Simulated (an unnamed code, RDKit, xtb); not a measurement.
**C2H10GeOSi2: which of the isomers drawn lies lowest?**

A sample of isomers of C2H10GeOSi2 is drawn. Aim: find which of them has the lowest free energy at 298.15 K, then its properties. The sample is small against all isomers, and the most stable one of this formula need not be in it.

The funnel: GFN2-xTB relaxations, single points with a density functional, relaxations at B3LYP/def2-SVP, harmonic vibrations (at GFN2-xTB), and a last energy at a higher level. All values are calculated.

## 1. Drawing up candidates

Isomers were taken from a list of plausible structures; this is a sample, not all of them. That gives 10 candidates.

```tsv
label	SMILES	spin
c048	CO[Si@H]1C[SiH2][GeH2]1	singlet
c082	CC(=O)[Si@@H]([SiH3])[GeH3]	singlet
c266	C=[C]([GeH3])[SiH2]O[SiH3]	singlet
c347	C=C[SiH2][GeH2][O][SiH3]	singlet
c391	C1[CH2][GeH2][SiH2]O[SiH2]1	singlet
c436	[GeH3][O]C1[SiH2]C[SiH2]1	singlet
c664	CC(=O)[SiH2][SiH2][GeH3]	singlet
c695	C=C(O[SiH3])[SiH2][GeH3]	singlet
c764	[CH3][Ge@@H]([SiH3])[C](=O)[SiH3]	singlet
c863	C[C@@H]1O[Si@@H]([SiH3])[GeH2]1	singlet
```

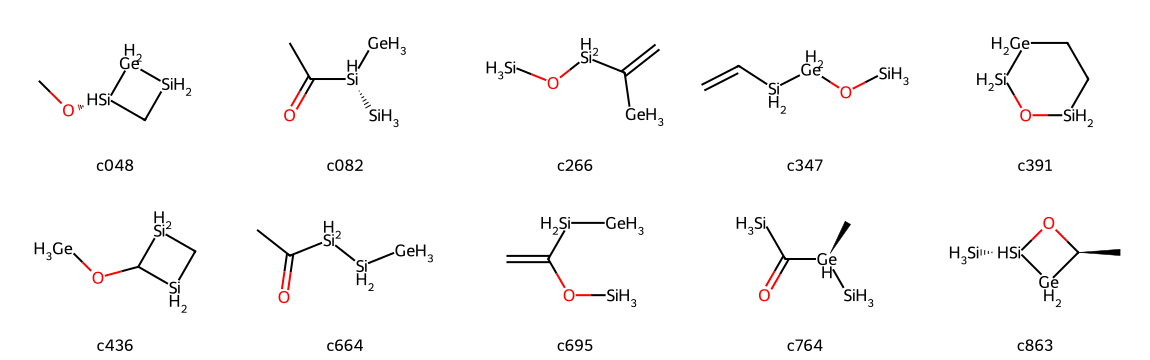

Structural formulas of the candidates.

Candidates are built by distance geometry, with a force field where one applies, in up to four conformers (letters a to d).

## 2. Cheap relaxation of all starts

All 29 starts are relaxed the same way. One of them, c863a (taken from a list of plausible isomers, embedded by distance geometry and UFF), in full:

Input file start.xyz:

```xyz
16
c863a
C     -0.644508    -1.365658     0.112249
C      0.223685    -0.207119     0.615851
Ge     1.226393     0.632825    -0.871331
O     -0.637761     0.803471     1.134403
Si    -0.158290     2.110647     0.083029
Si     1.030000     3.656598     1.209588
H     -1.363462    -1.055257    -0.711346
H     -1.186892    -1.836760     0.971160
H      0.027519    -2.173017    -0.319533
H      0.956025    -0.604222     1.400840
H     -1.242937     2.560827    -0.779325
H      2.044566     2.951743     2.033131
H      0.095924     4.356724     2.106962
H      1.641157     4.554510     0.269449
H      2.721714     0.842896    -0.570583
H      0.745626     0.135942    -2.256978
```

The run is started by

```console
$ xtb start.xyz --gfn 2 --opt
```

Standard output, shortened:

```text
* xtb version 6.7.1
[...]
          :  # basis functions                  52          :
[...]
          :  # electrons                        36          :
[...]
          :  Hamiltonian                  GFN2-xTB          :
[...]
          :  net charge                          0          :
          :  unpaired electrons                  0          :
[...]
   *** convergence criteria satisfied after 15 iterations ***
[...]
   *** GEOMETRY OPTIMIZATION CONVERGED AFTER 19 ITERATIONS ***
[...]
   *** convergence criteria satisfied after 3 iterations ***
[...]
         ::                     SUMMARY                     ::
         :::::::::::::::::::::::::::::::::::::::::::::::::::::
         :: total energy             -18.841253266596 Eh    ::
         :: gradient norm              0.000624429633 Eh/a0 ::
         :: HOMO-LUMO gap              3.326550131545 eV    ::
         ::.................................................::
         :: SCC energy               -19.002920633487 Eh    ::
         :: -> isotropic ES            0.044420470725 Eh    ::
         :: -> anisotropic ES         -0.001332303041 Eh    ::
         :: -> anisotropic XC          0.002214489857 Eh    ::
         :: -> dispersion             -0.012241536834 Eh    ::
         :: repulsion energy           0.161667366892 Eh    ::
         :: add. restraining           0.000000000000 Eh    ::
         :: total charge              -0.000000000000 e     ::
         :::::::::::::::::::::::::::::::::::::::::::::::::::::
[...]
        18        2.0000           -0.3588752              -9.7655 (HOMO)
        19                         -0.2366267              -6.4389 (LUMO)
[...]
     #   Z          covCN         q      C6AA      α(0)
     1   6          3.757    -0.099    22.441     6.754
     2   6          3.837     0.028    20.072     6.374
     3  32          3.700     0.047   171.019    23.481
     4   8          1.655    -0.423    21.298     6.230
     5  14          3.763     0.459    97.946    18.940
     6  14          3.699     0.377   100.248    19.176
     7   1          0.925     0.030     2.581     2.512
     8   1          0.925     0.035     2.513     2.479
     9   1          0.925     0.034     2.524     2.485
    10   1          0.924     0.001     3.044     2.729
    11   1          0.915    -0.077     4.837     3.440
    12   1          0.918    -0.083     4.999     3.497
    13   1          0.918    -0.111     5.950     3.815
    14   1          0.918    -0.123     6.448     3.971
[...]
     #   Z sym  total        # sym  WBO       # sym  WBO       # sym  WBO
 ---------------------------------------------------------------------------
     1   6      3.997 --     2      1.023     7      0.985     8      0.982
                             9      0.981
     2   6      3.866 --     1      1.023    10      0.971     4      0.937
                             3      0.886
     3  32      3.352 --     2      0.886    15      0.851    16      0.847
                             5      0.653
     4   8      2.236 --     5      1.218     2      0.937
     5  14      3.755 --     4      1.218    11      0.860     6      0.789
                             3      0.653
     6  14      3.624 --    14      0.905    13      0.903    12      0.896
                             5      0.789
     7   1      0.999 --     1      0.985
     8   1      0.999 --     1      0.982
[...]
molecular dipole:
                 x           y           z       tot (Debye)
 q only:        0.090       0.950      -0.362
   full:       -0.228       0.524       0.043       1.458
molecular quadrupole (traceless):
[...]
          | TOTAL ENERGY              -18.841253266596 Eh   |
          | GRADIENT NORM               0.000624429633 Eh/α |
          | HOMO-LUMO GAP               3.326550131545 eV   |
           -------------------------------------------------
[...]
```

## 3. Distinct minima at GFN2-xTB

29 of the 29 relaxations converged; 4 ended on a minimum already found. 25 distinct structures remain, the lowest 22 here:

```tsv
label	start	SMILES after	spin	energy (kcal/mol)
c391a	drawn	C1[CH2][GeH2][SiH2]O[SiH2]1	singlet	0.0
c266b	drawn	C=[C]([GeH3])[SiH2]O[SiH3]	singlet	27.5
c266d	drawn	C=[C]([GeH3])[SiH2]O[SiH3]	singlet	27.7
c266a	drawn	C=[C]([GeH3])[SiH2]O[SiH3]	singlet	28.3
c266c	drawn	C=[C]([GeH3])[SiH2]O[SiH3]	singlet	29.3
c347b	drawn	C=C[SiH2][GeH2][O][SiH3]	singlet	37.2
c347a	drawn	C=C[SiH2][GeH2][O][SiH3]	singlet	37.3
c347c	drawn	C=C[SiH2][GeH2][O][SiH3]	singlet	37.4
c347d	drawn	C=C[SiH2][GeH2][O][SiH3]	singlet	38.5
c695b	drawn	C=C(O[SiH3])[SiH2][GeH3]	singlet	47.3
c695a	drawn	C=C(O[SiH3])[SiH2][GeH3]	singlet	50.8
c048c	drawn	CO[Si@H]1C[SiH2][GeH2]1	singlet	55.0
c048b	drawn	CO[Si@H]1C[SiH2][GeH2]1	singlet	55.1
c048a	drawn	CO[Si@H]1C[SiH2][GeH2]1	singlet	55.1
c863a	drawn	C[C@@H]1O[Si@@H]([SiH3])[GeH2]1	singlet	57.9
c436a	drawn	[GeH3][O]C1[SiH2]C[SiH2]1	singlet	84.7
c664d	drawn	CC(=O)[SiH2][SiH2][GeH3]	singlet	86.2
c082a	drawn	CC(=O)[Si@@H]([SiH3])[GeH3]	singlet	88.7
c082d	drawn	CC(=O)[Si@@H]([SiH3])[GeH3]	singlet	90.3
c664c	drawn	CC(=O)[SiH2][SiH2][GeH3]	singlet	90.5
c082b	drawn	CC(=O)[Si@@H]([SiH3])[GeH3]	singlet	90.7
c764d	drawn	[CH3][Ge@@H]([SiH3])[C](=O)[SiH3]	singlet	92.7
```

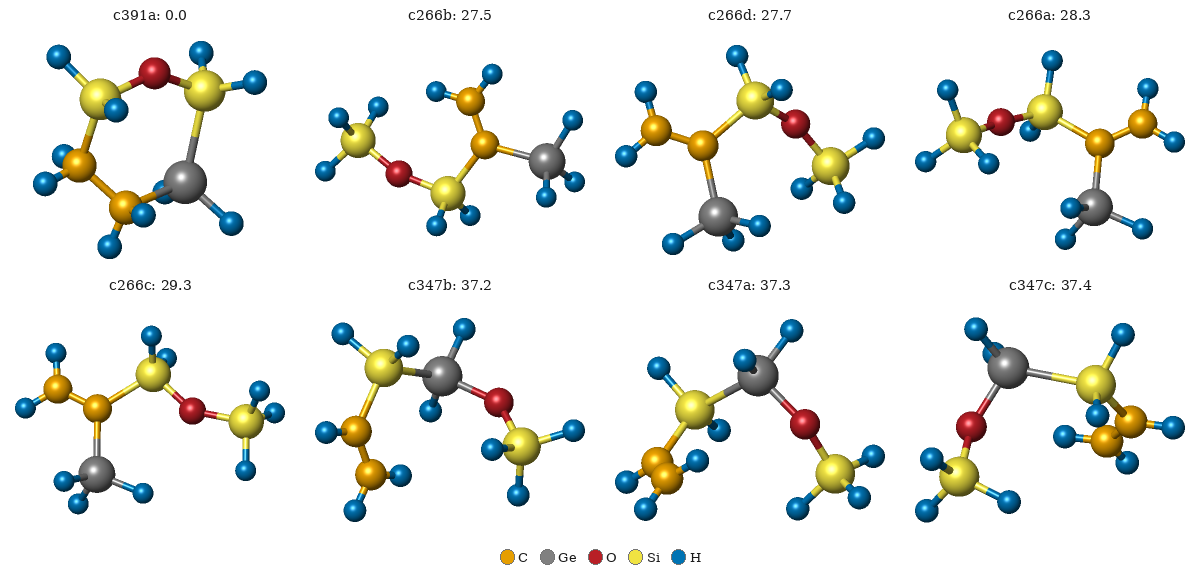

The 8 lowest minima that did not fall apart, with their GFN2-xTB energies in kcal/mol.

## 4. Screening with a density functional

A choice of the minima (the low ones first, few conformers of a pattern, up to a cap) and the lowest that fell apart get a single point at r2SCAN-D4/def2-SVP on the tight-binding geometry, and one at HF/STO-3G for comparison. The lowest singlets are also tried as triplets at the same geometry (label ending in t). Within 30 kcal/mol but not screened, among others: c266a, c266c. The first, c391a:

Input file input.yaml:

```yaml
crystal:
  periodic: [false, false, false]
  atoms:
    - {symbol: C, position_ang: [0.317017, -0.601654, 0.742939]}
    - {symbol: C, position_ang: [-0.846664, 0.057337, -0.008148]}
    - {symbol: Ge, position_ang: [-0.620033, 2.033092, -0.152963]}
    - {symbol: O, position_ang: [2.320290, 1.021936, -0.603178]}
    - {symbol: Si, position_ang: [1.586586, 2.463582, -0.788317]}
    - {symbol: Si, position_ang: [1.978790, -0.513012, -0.183542]}
    - {symbol: H, position_ang: [0.072506, -1.648721, 0.940346]}
    - {symbol: H, position_ang: [0.418872, -0.125389, 1.722532]}
    - {symbol: H, position_ang: [-1.791057, -0.173905, 0.492900]}
    - {symbol: H, position_ang: [-0.918678, -0.366495, -1.013263]}
    - {symbol: H, position_ang: [-1.730813, 2.539843, -1.050220]}
    - {symbol: H, position_ang: [-1.025393, 2.612675, 1.188607]}
    - {symbol: H, position_ang: [1.762654, 2.816213, -2.196598]}
    - {symbol: H, position_ang: [2.313057, 3.373305, 0.096549]}
    - {symbol: H, position_ang: [3.089593, -0.897946, 0.681953]}
    - {symbol: H, position_ang: [1.899231, -1.258204, -1.441926]}
basis:
  gaussian:
    orbitals: def2-SVP
hamiltonian:
  xc: {name: r2SCAN}
  dispersion: d4
scf:
  lower_state_search: "off"
```

The run is started by

```console
$ dft run input.yaml --threads 4 --pin off --max-ram 7830MiB --events-out events.jsonl --progress --plain --runs-dir runs
```

Standard output, shortened:

```text
Warning: RAYON_NUM_THREADS=4 ignored (pool sized by the plan → 4); use --threads N
Functional definition: r2SCAN
  name "r2SCAN"
[...]
1782 factors; their error is unknown
[...]
mean field -76540.46863526 eV, -2812.8103413529 hartree, gradient 5.6e-6 eV, S^2 0.000000; 0 other end points of the search recorded, 0 dependent functions left out
reference -76540.46864837 eV, -2812.8103418346 hartree; 45, 45 occupied and 115, 115 virtual orbitals, 1782 factors
Total energy: -76540.58994247 eV, -2812.8147993104 hartree
Checks for a lower state left out: stability, starts, cluster_reference, orbital_swaps, neighbouring_geometries, increment
```

Wall time 3 s (4 threads of Arm Neoverse V1, shared host); peak memory 0.24 GiB.

Relative energies in kcal/mol, each column from its lowest structure that stays in one piece:

```tsv
label	SMILES	spin	GFN2-xTB	HF/STO-3G	r2SCAN-D4/def2-SVP
c391a	C1[CH2][GeH2][SiH2]O[SiH2]1	singlet	0.0	0.0	0.0
c266b	C=[C]([GeH3])[SiH2]O[SiH3]	singlet	27.5	58.0	32.0
c266d	C=[C]([GeH3])[SiH2]O[SiH3]	singlet	27.7	57.9	32.0
c347b	C=C[SiH2][GeH2][O][SiH3]	singlet	37.2	61.7	41.9
c391at	C1[CH2][GeH2][SiH2]O[SiH2]1	triplet	–	–	119.8
c266bt	C=[C]([GeH3])[SiH2]O[SiH3]	triplet	–	–	125.3
```

## 5. Relaxing the best candidates

3 candidates are relaxed at B3LYP/def2-SVP (chosen among the lowest in one piece, one conformer a pattern). The first, c391a:

Input file input.yaml:

```yaml
crystal:
  periodic: [false, false, false]
  atoms:
    - symbol: C
      position_ang: [0.317017, -0.601654, 0.742939]
    - symbol: C
      position_ang: [-0.846664, 0.057337, -0.008148]
    - symbol: Ge
      position_ang: [-0.620033, 2.033092, -0.152963]
    - symbol: O
      position_ang: [2.320290, 1.021936, -0.603178]
    - symbol: Si
      position_ang: [1.586586, 2.463582, -0.788317]
    - symbol: Si
      position_ang: [1.978790, -0.513012, -0.183542]
    - symbol: H
      position_ang: [0.072506, -1.648721, 0.940346]
    - symbol: H
      position_ang: [0.418872, -0.125389, 1.722532]
    - symbol: H
      position_ang: [-1.791057, -0.173905, 0.492900]
    - symbol: H
      position_ang: [-0.918678, -0.366495, -1.013263]
    - symbol: H
      position_ang: [-1.730813, 2.539843, -1.050220]
    - symbol: H
      position_ang: [-1.025393, 2.612675, 1.188607]
    - symbol: H
      position_ang: [1.762654, 2.816213, -2.196598]
    - symbol: H
      position_ang: [2.313057, 3.373305, 0.096549]
    - symbol: H
      position_ang: [3.089593, -0.897946, 0.681953]
    - symbol: H
      position_ang: [1.899231, -1.258204, -1.441926]
basis:
  gaussian:
    orbitals: def2-SVP
hamiltonian:
  xc: {name: B3LYP}
scf:
  lower_state_search: off
relax:
  f_tol: 0.006
```

The run is started by

```console
$ dft run input.yaml --threads 4 --pin off --max-ram 7830MiB --events-out events.jsonl --progress --plain --runs-dir runs
```

Standard output, shortened:

```text
Warning: RAYON_NUM_THREADS=4 ignored (pool sized by the plan → 4); use --threads N
[...]
Functional definition: B3LYP
  name "B3LYP"
[...]
1690 factors; integrals over basis functions are off by at most 6.1e-4 eV
[...]
mean field -76546.72194388 eV, -2813.0401462060 hartree, gradient 2.7e-6 eV, S^2 0.000000; 0 other end points of the search recorded, 0 dependent functions left out
[...]
reference -76546.72226383 eV, -2813.0401579639 hartree; 45, 45 occupied and 115, 115 virtual orbitals, 1690 factors
relax step   1: F+E_penalty+E_count = -76546.72194388 eV  Δ(F+E_penalty+E_count) = +0.000e0 eV  max|allowed force component| = 9.427e-1 eV/Å  Δτ_max = 0.0000 Å  (15 SCF iters, accepted)
[...]
relax step   4: F+E_penalty+E_count = -76547.02533522 eV  Δ(F+E_penalty+E_count) = -5.417e-3 eV  max|allowed force component| = 1.611e-1 eV/Å  Δτ_max = 0.0185 Å  (20 SCF iters, accepted)
[...]
Atom 7 at     0.418862    -0.209395     1.739750 Å, force    -0.000235    -0.000835     0.000643 eV/Å
Atom 8 at    -1.811350    -0.167680     0.439905 Å, force     0.000473    -0.001194     0.000387 eV/Å
Atom 9 at    -0.911150    -0.299987    -1.071209 Å, force     0.000632     0.000288     0.001121 eV/Å
Atom 10 at    -1.757556     2.639761    -1.046188 Å, force    -0.001916     0.000909    -0.000102 eV/Å
Atom 11 at    -0.938720     2.617389     1.317066 Å, force    -0.000769     0.000313     0.000380 eV/Å
Atom 12 at     1.663810     2.781100    -2.275629 Å, force     0.001877     0.001057     0.000953 eV/Å
Atom 13 at     2.240481     3.593314    -0.073102 Å, force     0.002069     0.000077    -0.002464 eV/Å
Atom 14 at     3.064534    -1.085447     0.769683 Å, force    -0.000459    -0.000160     0.000151 eV/Å
Atom 15 at     1.977890    -1.329205    -1.391537 Å, force     0.000762     0.000078     0.000619 eV/Å
Dipole moment:    -0.227442    -0.133772     0.070709 e Å
Checks for a lower state left out: stability, starts, cluster_reference, orbital_swaps, neighbouring_geometries, increment
```

Wall time 43 s (4 threads of Arm Neoverse V1, shared host); peak memory 0.48 GiB.

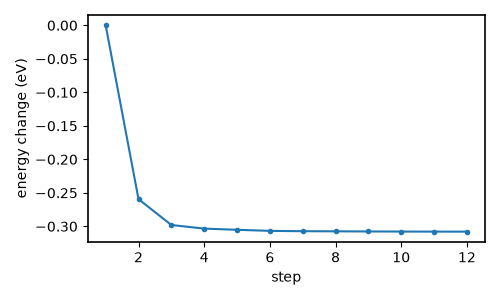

Energy along the run, all evaluated steps.

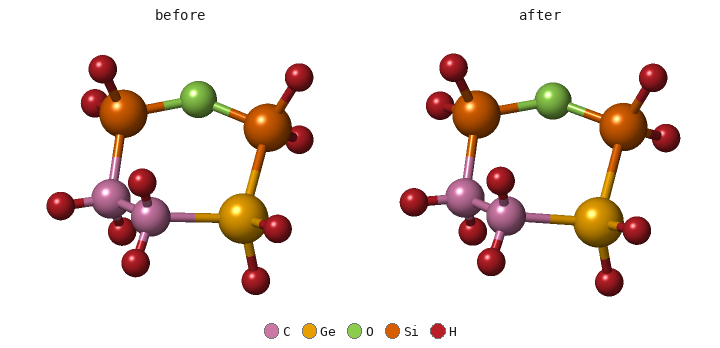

Before and after, at one scale.

After the run. Bond lengths: C1–C2 1.545 Å, C2–Ge3 1.998 Å, Ge3–Si5 2.410 Å, O4–Si5 1.674 Å, C1–Si6 1.893 Å, O4–Si6 1.672 Å, C1–H7 1.107 Å, C1–H8 1.106 Å, C2–H9 1.103 Å, C2–H10 1.104 Å, Ge3–H11 1.546 Å, Ge3–H12 1.549 Å, Si5–H13 1.494 Å, Si5–H14 1.491 Å, Si6–H15 1.490 Å, Si6–H16 1.495 Å. Some angles: C1–C2–Ge3 113.6°, C2–C1–Si6 115.6°, C2–Ge3–Si5 105.2°, Ge3–Si5–O4 104.4°, Si5–O4–Si6 137.6°, C1–Si6–O4 110.4°, C1–C2–H9 110.9°, C1–C2–H10 110.9°, Ge3–C2–H9 107.3°, Ge3–C2–H10 107.5°.

## 6. The relaxed candidates

```tsv
label	spin	r2SCAN-D4/def2-SVP (kcal/mol)	B3LYP/def2-SVP, relaxed (kcal/mol)	time
c391a	singlet	0.0	0.0	43 s
c266b	singlet	32.0	26.1	2.8 min
c347b	singlet	41.9	36.9	2.2 min
```

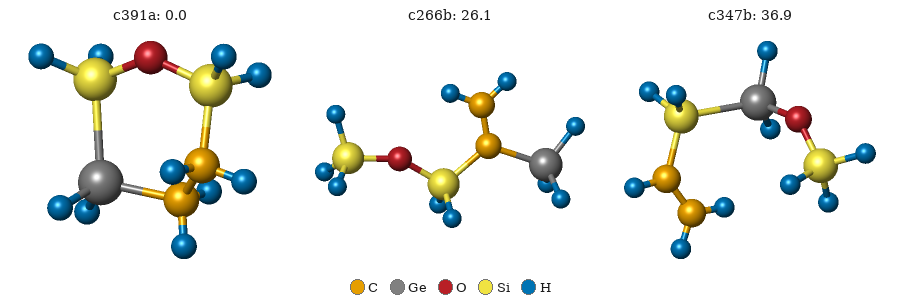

The relaxed structures, with energies at B3LYP/def2-SVP in kcal/mol.

## 7. Vibrations and thermal terms

The lowest few in one piece go on as finalists. In this search the thermal terms come from GFN2-xTB at its own nearest minimum. The first, c391a:

Input file start.xyz:

```xyz
16
c391a
C      0.317345    -0.623828     0.719667
C     -0.842455     0.065800    -0.031977
Ge    -0.679547     2.056261    -0.103288
O      2.395718     1.050652    -0.488819
Si     1.584026     2.478255    -0.814575
Si     2.008694    -0.535283    -0.125585
H      0.095375    -1.699049     0.863509
H      0.418862    -0.209395     1.739750
H     -1.811350    -0.167680     0.439905
H     -0.911150    -0.299987    -1.071209
H     -1.757556     2.639761    -1.046188
H     -0.938720     2.617389     1.317066
H      1.663810     2.781100    -2.275629
H      2.240481     3.593314    -0.073102
H      3.064534    -1.085447     0.769683
H      1.977890    -1.329205    -1.391537
```

The run is started by

```console
$ xtb start.xyz --gfn 2 --ohess tight
```

Standard output, shortened:

```text
* xtb version 6.7.1
[...]
          :  # basis functions                  52          :
[...]
          :  # electrons                        36          :
[...]
          :  Hamiltonian                  GFN2-xTB          :
[...]
          :  net charge                          0          :
          :  unpaired electrons                  0          :
[...]
   *** convergence criteria satisfied after 14 iterations ***
[...]
   *** GEOMETRY OPTIMIZATION CONVERGED AFTER 13 ITERATIONS ***
[...]
   *** convergence criteria satisfied after 3 iterations ***
[...]
         ::                     SUMMARY                     ::
         :::::::::::::::::::::::::::::::::::::::::::::::::::::
         :: total energy             -18.933595524776 Eh    ::
         :: gradient norm              0.000176626468 Eh/a0 ::
         :: HOMO-LUMO gap              4.557713327032 eV    ::
         ::.................................................::
         :: SCC energy               -19.109609046774 Eh    ::
         :: -> isotropic ES            0.049737533980 Eh    ::
         :: -> anisotropic ES          0.001723841616 Eh    ::
         :: -> anisotropic XC          0.003360303686 Eh    ::
         :: -> dispersion             -0.013570132824 Eh    ::
         :: repulsion energy           0.176013521999 Eh    ::
         :: add. restraining           0.000000000000 Eh    ::
         :: total charge               0.000000000000 e     ::
         :::::::::::::::::::::::::::::::::::::::::::::::::::::
[...]
        18        2.0000           -0.3720528             -10.1241 (HOMO)
        19                         -0.2045600              -5.5664 (LUMO)
[...]
molecular dipole:
                 x           y           z       tot (Debye)
 q only:        0.179       0.095      -0.121
   full:        0.116      -0.270      -0.014       0.748
molecular quadrupole (traceless):
[...]
          | TOTAL ENERGY              -18.933595524787 Eh   |
          | TOTAL ENTHALPY            -18.816558725740 Eh   |
          | TOTAL FREE ENERGY         -18.861951999519 Eh   |
          | GRADIENT NORM               0.000176661435 Eh/α |
[...]
```

## 8. Zero-point energy and free-energy terms

As xtb prints them, at 298.15 K, with its own treatment of low modes:

```tsv
label	SMILES	spin	lowest mode (cm⁻¹)	zero-point (kcal/mol)	G − E (kcal/mol)
c391a	C1[CH2][GeH2][SiH2]O[SiH2]1	singlet	55	66.8	45.0
c266b	C=[C]([GeH3])[SiH2]O[SiH3]	singlet	32i	61.3	37.9
c347b	C=C[SiH2][GeH2][O][SiH3]	singlet	35	62.1	38.0
```

c266b keeps an imaginary mode, a small one that points to a nearly free motion; the harmonic terms are rough for it.

## 9. Last filter: a higher level

Each finalist gets a single point at CCSD(T)/def2-SVP + MP2/def2-TZVPP - MP2/def2-SVP.

c391a, CCSD(T)/def2-SVP:

Input file input.yaml:

```yaml
crystal:
  periodic: [false, false, false]
  atoms:
    - symbol: C
      position_ang: [0.317345, -0.623828, 0.719667]
    - symbol: C
      position_ang: [-0.842455, 0.065800, -0.031977]
    - symbol: Ge
      position_ang: [-0.679547, 2.056261, -0.103288]
    - symbol: O
      position_ang: [2.395718, 1.050652, -0.488819]
    - symbol: Si
      position_ang: [1.584026, 2.478255, -0.814575]
    - symbol: Si
      position_ang: [2.008694, -0.535283, -0.125585]
    - symbol: H
      position_ang: [0.095375, -1.699049, 0.863509]
    - symbol: H
      position_ang: [0.418862, -0.209395, 1.739750]
    - symbol: H
      position_ang: [-1.811350, -0.167680, 0.439905]
    - symbol: H
      position_ang: [-0.911150, -0.299987, -1.071209]
    - symbol: H
      position_ang: [-1.757556, 2.639761, -1.046188]
    - symbol: H
      position_ang: [-0.938720, 2.617389, 1.317066]
    - symbol: H
      position_ang: [1.663810, 2.781100, -2.275629]
    - symbol: H
      position_ang: [2.240481, 3.593314, -0.073102]
    - symbol: H
      position_ang: [3.064534, -1.085447, 0.769683]
    - symbol: H
      position_ang: [1.977890, -1.329205, -1.391537]
basis:
  gaussian: {orbitals: def2-SVP}
correlation: {method: ccsd_t, frozen_orbitals: {C: 1, Si: 5, H: 0, O: 1, Ge: 9}}
```

The run is started by

```console
$ dft run input.yaml --threads 4 --pin off --max-ram 7830MiB --events-out events.jsonl --progress --plain --runs-dir runs
```

Standard output, shortened:

```text
Warning: RAYON_NUM_THREADS=4 ignored (pool sized by the plan → 4); use --threads N
Functional definition: HF
  name "HF"
[...]
1585 factors; integrals over basis functions are off by at most 1.3e-3 eV
[...]
mean field -76441.69875347 eV, -2809.1806151456 hartree, gradient 2.8e-6 eV, S^2 0.000000; 0 other end points of the search recorded, 0 dependent functions left out
22 core orbitals not correlated: weight in the atoms' cores, before any rotation towards them, 1.000 or more for the frozen orbitals, at most 0.000 for the correlated occupied ones
reference -76441.69875347 eV, -2809.1806151456 hartree; 23, 23 occupied and 115, 115 virtual orbitals, 1585 factors
second order -24.22244584 eV of doubles, -0.00000000 eV of singles
cycle   1  -25.07583006 eV  change   -8.5e-1 eV  update   1.2e-1
[...]
cycle   8  -26.00334742 eV  change    8.9e-6 eV  update   5.7e-5
perturbative correction -0.76388480 eV, -0.0280722485 hartree
Total energy: -76468.46598569 eV, -2810.1642927863 hartree
```

Wall time 48 s (4 threads of Arm Neoverse V1, shared host); peak memory 1.5 GiB.

[end of part 1 of 2]
